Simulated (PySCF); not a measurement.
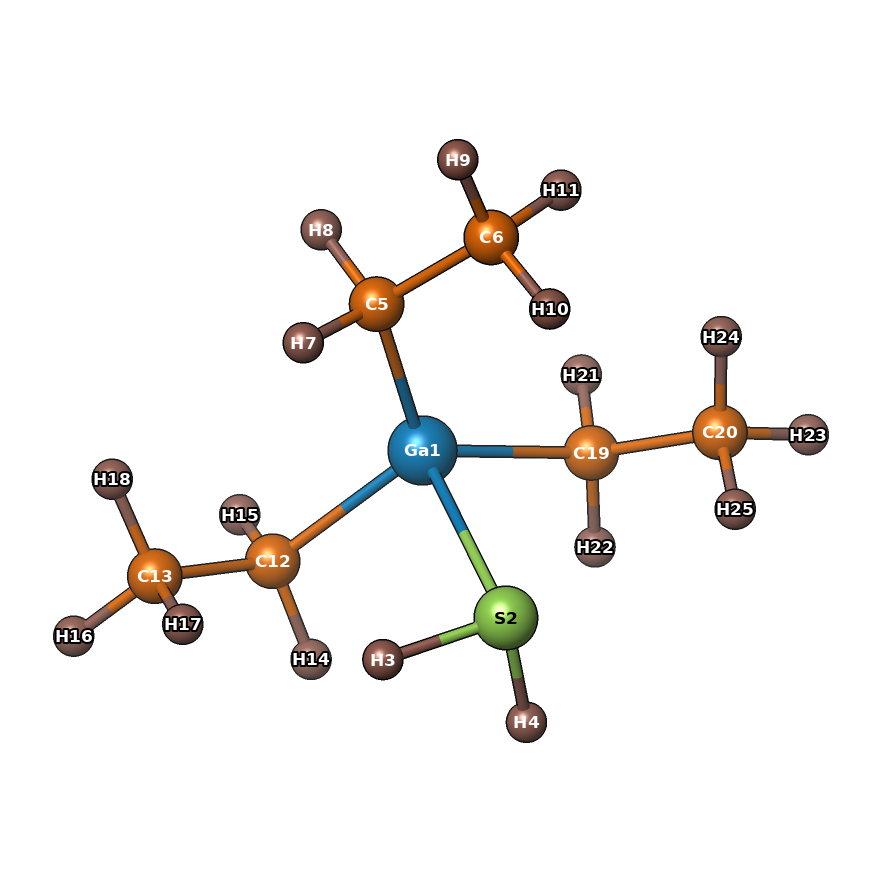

The geometry was computed by an optimisation with PBE0-D3(BJ)/def2-SVP. No frequency run is at hand to confirm it as a minimum. Properties computed with delta-SCF UKS SCAN, pcX-2 on the ionised atom (unc-x2c-TZVPall on a metal), pcseg-1 elsewhere, spin-free X2C (PySCF 2.14.0).

Give the core-electron binding energies (to vacuum; p and d levels without spin–orbit splitting) of S2 1s, S2 2p, C5 1s, C6 1s.

```csv
atom,level,binding energy (eV)
S2,1s,2478.7
S2,2p,171.3
C5,1s,289.1
C6,1s,290.0
```

Timing: the PySCF run behind this (25 atoms in its input) needed 36 s of wall time on 2 threads of Intel Xeon 6975P-C, with a peak memory of 1.2 GiB. The host was shared with other jobs.
